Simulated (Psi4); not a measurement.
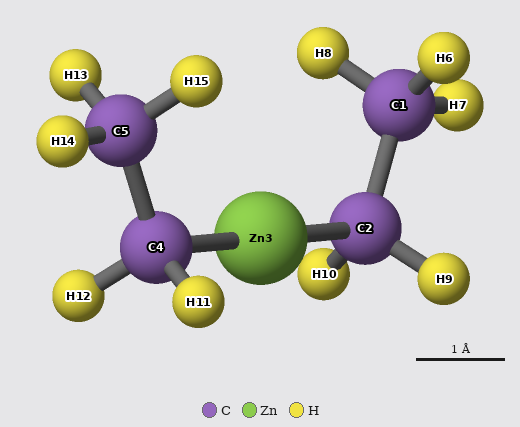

*The structure (ball-and-stick view, seen at a tilt; atoms are numbered from 1 in the order of the input). Sticks mark near contacts.*

Bond lengths as drawn: C–C 1.53 Å, C–H 1.09 to 1.10 Å and C–Zn 1.96 Å.

**Single-point calculation of C$_{4}$H$_{10}$Zn (charge +1)**

C$_{4}$H$_{10}$Zn, charge +1, multiplicity 2, computed with BLYP/6-31G*, UKS (Psi4 1.11).

The geometry is that of the parent species in another charge or spin state. The geometry comes from this level: PBE0-D4/def2-TZVP.

Input file (job.dat):
```
memory 1.6 GB

molecule geom {
  1 2
  C      0.235270     1.980200     1.807360
  C      1.039000     0.686130     1.679060
  Zn     0.521310    -0.479880     0.193880
  C      0.000380    -1.642790    -1.292580
  C     -1.157340    -1.131600    -2.150140
  H     -0.830540     1.786550     1.957870
  H      0.570280     2.589730     2.654020
  H      0.320050     2.604740     0.913570
  H      0.961770     0.105170     2.605510
  H      2.104800     0.917890     1.568710
  H     -0.247790    -2.627070    -0.878570
  H      0.885570    -1.805020    -1.918630
  H     -0.929610    -0.166540    -2.611560
  H     -1.402420    -1.823120    -2.963990
  H     -2.070730    -0.994400    -1.564490
  symmetry c1
  no_reorient
  no_com
}

set basis 6-31G*
set reference uks
set puream true
set e_convergence 1e-09
set d_convergence 1e-08
set scf_type pk
set dft_radial_points 99
set dft_spherical_points 590
set maxiter 100

E, wfn = energy('blyp', return_wfn=True)
print_variables()
```

Run on 1 thread of Intel Xeon (Granite Rapids), 64 GiB of memory available, shared host.

Launched with:
```bash
psi4 job.dat job.out -n 1
```

The program's output:
```
Psi4 1.11 release

   => Loading Basis Set <=

    Name: 6-31G*
    Role: ORBITAL
    Keyword: BASIS

         ---------------------------------------------------------
                                   SCF
                              UKS Reference
                        1 Threads,   1525 MiB Core
         ---------------------------------------------------------

  ==> Geometry <==

    Molecular point group: c1
    Full point group: C1

    Geometry (in Angstrom), charge = 1, multiplicity = 2:

       Center              X                  Y                   Z               Mass
    ------------   -----------------  -----------------  -----------------  -----------------
         C            0.235270000000     1.980200000000     1.807360000000    12.000000000000
         C            1.039000000000     0.686130000000     1.679060000000    12.000000000000
         ZN           0.521310000000    -0.479880000000     0.193880000000    63.929142010000
         C            0.000380000000    -1.642790000000    -1.292580000000    12.000000000000
         C           -1.157340000000    -1.131600000000    -2.150140000000    12.000000000000
         H           -0.830540000000     1.786550000000     1.957870000000     1.007825032230
         H            0.570280000000     2.589730000000     2.654020000000     1.007825032230
         H            0.320050000000     2.604740000000     0.913570000000     1.007825032230
         H            0.961770000000     0.105170000000     2.605510000000     1.007825032230
         H            2.104800000000     0.917890000000     1.568710000000     1.007825032230
         H           -0.247790000000    -2.627070000000    -0.878570000000     1.007825032230
         H            0.885570000000    -1.805020000000    -1.918630000000     1.007825032230
         H           -0.929610000000    -0.166540000000    -2.611560000000     1.007825032230
         H           -1.402420000000    -1.823120000000    -2.963990000000     1.007825032230
         H           -2.070730000000    -0.994400000000    -1.564490000000     1.007825032230

  Running in c1 symmetry.

  Rotational constants: A =      0.21783  B =      0.05068  C =      0.04239 [cm^-1]
  Rotational constants: A =   6530.33091  B =   1519.33950  C =   1270.84400 [MHz]
  Nuclear repulsion =  319.733305634283340

  Charge       = 1
  Multiplicity = 2
  Electrons    = 63
  Nalpha       = 32
  Nbeta        = 31

  ==> Algorithm <==

  SCF Algorithm Type is PK.
  DIIS enabled.
  MOM disabled.
  Fractional occupation disabled.
  Guess Type is SAD.
  Energy threshold   = 1.00e-09
  Density threshold  = 1.00e-08
  Integral threshold = 1.00e-12

  ==> Primary Basis <==

  Basis Set: 6-31G*
    Blend: 6-31G*
    Number of shells: 56
    Number of basis functions: 110
    Number of Cartesian functions: 119
    Spherical Harmonics?: true
    Max angular momentum: 3

  ==> DFT Potential <==

   => LibXC <=

    Version 7.1.2

   => Composite Functional: BLYP <=

    BLYP GGA Exchange-Correlation Functional

    Deriv               =              1
    GGA                 =           TRUE
    Meta                =          FALSE

    Exchange Hybrid     =          FALSE
    MP2 Hybrid          =          FALSE

   => Exchange Functionals <=

    1.0000     XC_GGA_X_B88

   => Correlation Functionals <=

    1.0000     XC_GGA_C_LYP

   => LibXC Density Thresholds  <==

    XC_GGA_C_LYP:  1.00E-14
    XC_GGA_X_B88:  1.00E-15

   => Molecular Quadrature <=

    Radial Scheme          =       TREUTLER
    Pruning Scheme         =           NONE
    Nuclear Scheme         =       TREUTLER

    Blocking Scheme        =         OCTREE
    BS radius alpha        =              1
    Pruning alpha          =              1
    Radial Points          =             99
    Spherical Points       =            590
    Total Points           =         824180
    Total Blocks           =           5644
    Max Points             =            256
    Max Functions          =            106
    Weights Tolerance      =       1.00E-15

  ==> Integral Setup <==

  Using in-core PK algorithm.
   Calculation information:
      Number of atoms:                  15
      Number of AO shells:              56
      Number of primitives:            143
      Number of atomic orbitals:       119
      Number of basis functions:       110

      Integral cutoff                 1.00e-12
      Number of threads:                 1

  Performing in-core PK
  Using 37277130 doubles for integral storage.
  We computed 979971 shell quartets total.
  Whereas there are 1274406 unique shell quartets.

  ==> DiskJK: Disk-Based J/K Matrices <==

    J tasked:                  Yes
    K tasked:                   No
    wK tasked:                  No
    Memory [MiB]:             1117
    Schwarz Cutoff:          1E-12

  Cached 1.6% of DFT collocation blocks in 0.026 [GiB].

  Minimum eigenvalue in the overlap matrix is 7.5091466170E-03.
  Reciprocal condition number of the overlap matrix is 1.3433710902E-03.
    Using symmetric orthogonalization.

  ==> Pre-Iterations <==

  SCF Guess: Superposition of Atomic Densities via on-the-fly atomic UHF (no occupation information).

   -------------------------
    Irrep   Nso     Nmo
   -------------------------
     A        110     110
   -------------------------
    Total     110     110
   -------------------------

  ==> Iterations <==

                        Total Energy        Delta E     RMS |[F,P]|

   @UKS iter SAD: -1934.10469622710025   -1.93410e+03   0.00000e+00
   @UKS iter   1: -1934.66626877288581   -5.61573e-01   2.81073e-02 DIIS/ADIIS
   @UKS iter   2: -1891.45514604491018    4.32111e+01   6.11527e-02 DIIS/ADIIS
   @UKS iter   3: -1936.44696363109506   -4.49918e+01   9.74085e-03 DIIS/ADIIS
   @UKS iter   4: -1936.41579682954261    3.11668e-02   1.01559e-02 DIIS/ADIIS
   @UKS iter   5: -1937.14168272275742   -7.25886e-01   2.74287e-03 DIIS/ADIIS
   @UKS iter   6: -1937.15540752983338   -1.37248e-02   1.26286e-03 DIIS/ADIIS
   @UKS iter   7: -1937.16614319563519   -1.07357e-02   4.10815e-04 DIIS/ADIIS
   @UKS iter   8: -1937.16714969061377   -1.00649e-03   1.36456e-04 DIIS/ADIIS
   @UKS iter   9: -1937.16707343260941    7.62580e-05   1.28895e-04 DIIS/ADIIS
   @UKS iter  10: -1937.16721569350216   -1.42261e-04   2.62309e-05 DIIS
   @UKS iter  11: -1937.16722085998776   -5.16649e-06   4.22611e-06 DIIS
   @UKS iter  12: -1937.16722096439867   -1.04411e-07   9.09966e-07 DIIS
   @UKS iter  13: -1937.16722097110414   -6.70548e-09   4.12180e-07 DIIS
   @UKS iter  14: -1937.16722097190723   -8.03084e-10   2.54774e-07 DIIS
   @UKS iter  15: -1937.16722097234265   -4.35421e-10   2.05779e-08 DIIS
   @UKS iter  16: -1937.16722097234742   -4.77485e-12   3.48991e-09 DIIS
  Energy and wave function converged.

  ==> Post-Iterations <==

   Electrons on quadrature grid:
      Nalpha   =   31.9999992151 ; deviation = -7.849e-07
      Nbeta    =   30.9999990840 ; deviation = -9.160e-07
      Ntotal   =   62.9999982990 ; deviation = -1.701e-06

   @Spin Contamination Metric:   4.253666717E-03
   @S^2 Expected:                7.500000000E-01
   @S^2 Observed:                7.542536667E-01
   @S   Expected:                5.000000000E-01
   @S   Observed:                5.000000000E-01

    Orbital Energies [Eh]
    ---------------------

    Alpha Occupied:

       1A   -346.035467     2A    -41.908976     3A    -36.994361
       4A    -36.991547     5A    -36.991247     6A    -10.121536
       7A    -10.121508     8A    -10.081626     9A    -10.081625
      10A     -4.807932    11A     -3.247611    12A     -3.241917
      13A     -3.241291    14A     -0.862336    15A     -0.857356
      16A     -0.733181    17A     -0.724593    18A     -0.613968
      19A     -0.602438    20A     -0.594774    21A     -0.577693
      22A     -0.577434    23A     -0.569308    24A     -0.551554
      25A     -0.544778    26A     -0.540680    27A     -0.507734
      28A     -0.498263    29A     -0.475528    30A     -0.472139
      31A     -0.456598    32A     -0.420994

    Alpha Virtual:

      33A     -0.204391    34A     -0.198437    35A     -0.196329
      36A     -0.104553    37A     -0.069640    38A     -0.064435
      39A     -0.042164    40A     -0.036809    41A     -0.034606
      42A     -0.010749    43A     -0.000979    44A      0.001012
      45A      0.009042    46A      0.024119    47A      0.026927
      48A      0.046783    49A      0.066459    50A      0.093343
      51A      0.141647    52A      0.247864    53A      0.316746
      54A      0.322891    55A      0.350257    56A      0.367196
      57A      0.369001    58A      0.416111    59A      0.419417
      60A      0.426005    61A      0.443050    62A      0.463897
      63A      0.538050    64A      0.557463    65A      0.646348
      66A      0.662736    67A      0.679187    68A      0.679566
      69A      0.685972    70A      0.693992    71A      0.716271
      72A      0.743054    73A      0.768445    74A      0.834483
      75A      0.882622    76A      0.965059    77A      1.132104
      78A      1.241452    79A      1.261603    80A      1.262236
      81A      1.273886    82A      1.383671    83A      1.452170
      84A      1.576550    85A      1.679269    86A      1.693944
      87A      1.725911    88A      1.735384    89A      1.737292
      90A      1.752069    91A      1.752979    92A      1.779826
      93A      1.905585    94A      1.906400    95A      1.969047
      96A      2.014673    97A      2.016164    98A      2.052334
      99A      2.061936   100A      2.065471   101A      2.071701
     102A      2.078387   103A      2.111092   104A      2.135546
     105A      2.239587   106A      2.250711   107A      2.333365
     108A      2.383258   109A      2.436899   110A      2.616311

    Beta Occupied:

       1A   -346.035223     2A    -41.908886     3A    -36.993862
       4A    -36.991457     5A    -36.991159     6A    -10.116404
       7A    -10.116377     8A    -10.081268     9A    -10.081267
      10A     -4.807610    11A     -3.246569    12A     -3.241955
      13A     -3.241328    14A     -0.853384    15A     -0.849194
      16A     -0.724195    17A     -0.716219    18A     -0.606262
      19A     -0.600092    20A     -0.592722    21A     -0.578007
      22A     -0.577761    23A     -0.565361    24A     -0.549253
      25A     -0.536688    26A     -0.529751    27A     -0.503664
      28A     -0.494774    29A     -0.472951    30A     -0.469501
      31A     -0.443618

    Beta Virtual:

      32A     -0.390420    33A     -0.203244    34A     -0.197744
      35A     -0.183627    36A     -0.101562    37A     -0.062705
      38A     -0.060908    39A     -0.039888    40A     -0.032942
      41A     -0.031361    42A     -0.006695    43A      0.001092
      44A      0.006071    45A      0.010227    46A      0.029407
      47A      0.031579    48A      0.049375    49A      0.067188
      50A      0.094207    51A      0.148984    52A      0.255211
      53A      0.320776    54A      0.325593    55A      0.352154
      56A      0.369967    57A      0.374682    58A      0.419398
      59A      0.427988    60A      0.438489    61A      0.456627
      62A      0.472001    63A      0.543692    64A      0.560739
      65A      0.651044    66A      0.668463    67A      0.686347
      68A      0.688688    69A      0.689168    70A      0.695930
      71A      0.722966    72A      0.750272    73A      0.774295
      74A      0.840827    75A      0.887746    76A      0.968543
      77A      1.139781    78A      1.250673    79A      1.273005
      80A      1.273165    81A      1.285101    82A      1.394849
      83A      1.474393    84A      1.594999    85A      1.682156
      86A      1.698386    87A      1.732695    88A      1.746206
      89A      1.747312    90A      1.752293    91A      1.764549
      92A      1.782488    93A      1.907677    94A      1.908971
      95A      1.976702    96A      2.020775    97A      2.021761
      98A      2.056163    99A      2.061299   100A      2.064085
     101A      2.075269   102A      2.080335   103A      2.116996
     104A      2.137312   105A      2.243478   106A      2.256658
     107A      2.341081   108A      2.392942   109A      2.451197
     110A      2.631265

    Final Occupation by Irrep:
              A
    DOCC [    31 ]
    SOCC [     1 ]
    NA   [    32 ]
    NB   [    31 ]

  @UKS Final Energy: -1937.16722097234742

   => Energetics <=

    Nuclear Repulsion Energy =            319.7333056342833402
    One-Electron Energy =               -3316.0750714445530321
    Two-Electron Energy =                1155.4458983406734660
    DFT Exchange-Correlation Energy =     -96.2713535027509693
    Empirical Dispersion Energy =           0.0000000000000000
    VV10 Nonlocal Energy =                  0.0000000000000000
    Total Energy =                      -1937.1672209723474225

  UHF NO Occupations:
  HONO-2 :   30  A 1.9998780
  HONO-1 :   31  A 1.9982831
  HONO-0 :   32  A 1.0000000
  LUNO+0 :   33  A 0.0017169
  LUNO+1 :   34  A 0.0001220
  LUNO+2 :   35  A 0.0000728
  LUNO+3 :   36  A 0.0000579

Computation Completed

Properties will be evaluated at   0.000000,   0.000000,   0.000000 [a0]

Properties computed using the SCF density matrix

 Multipole Moments:

 ------------------------------------------------------------------------------------
     Multipole            Electronic (a.u.)      Nuclear  (a.u.)        Total (a.u.)
 ------------------------------------------------------------------------------------

 L = 1.  Multiply by 2.5417464519 to convert [e a0] to [Debye]
 Dipole X            :        -29.1534566           29.6772795            0.5238229
 Dipole Y            :         26.8373822          -27.3194493           -0.4820671
 Dipole Z            :        -10.8432705           11.0379659            0.1946954
 Magnitude           :                                                    0.7380281

 ------------------------------------------------------------------------------------

	total time  =         45 seconds =       0.75 minutes

  Variable Map:
  ----------------------------------------------------------------------------
  "CURRENT ENERGY"              =>   -1937.167220972347
  "CURRENT REFERENCE ENERGY"    =>   -1937.167220972347
  "DD SOLVATION ENERGY"         =>       0.000000000000
  "DFT FUNCTIONAL TOTAL ENERGY" =>   -1937.167220972347
  "DFT TOTAL ENERGY"            =>   -1937.167220972347
  "DFT VV10 ENERGY"             =>       0.000000000000
  "DFT XC ENERGY"               =>     -96.271353502751
  "GRID ELECTRONS ALPHA"        =>      31.999999215068
  "GRID ELECTRONS BETA"         =>      30.999999083965
  "GRID ELECTRONS TOTAL"        =>      62.999998299033
  "NUCLEAR REPULSION ENERGY"    =>     319.733305634283
  "ONE-ELECTRON ENERGY"         =>   -3316.075071444553
  "PCM POLARIZATION ENERGY"     =>       0.000000000000
  "PE ENERGY"                   =>       0.000000000000
  "SCF ITERATION ENERGY"        =>   -1937.167220972347
  "SCF ITERATIONS"              =>      16.000000000000
  "SCF TOTAL ENERGY"            =>   -1937.167220972347
  "TWO-ELECTRON ENERGY"         =>    1155.445898340673
  "XC GRID RADIAL POINTS"       =>      99.000000000000
  "XC GRID SPHERICAL POINTS"    =>     590.000000000000
  "XC GRID TOTAL POINTS"        =>  824180.000000000000

  Array Variable Map:
  ----------------------------------------------------------------------------
  "CURRENT DIPOLE"              =>       0.523822932265 ... 0.194695387454 1 by 3
  "SCF DIPOLE"                  =>       0.523822932265 ... 0.194695387454 1 by 3
  "SCF TOTAL ENERGIES"          =>   -1934.104696227100 ... -1937.167220972347 1 by 17

    Psi4 run time: 0:00:45.27
```

Key numbers:

| quantity | value |
| --- | --- |
| outcome | converged |
| total energy | −1937.167221 hartree |
| basis functions | 110 |
| ⟨S²⟩ | 0.754 |
| wall time | 46 s |
| peak memory | 0.61 GiB |
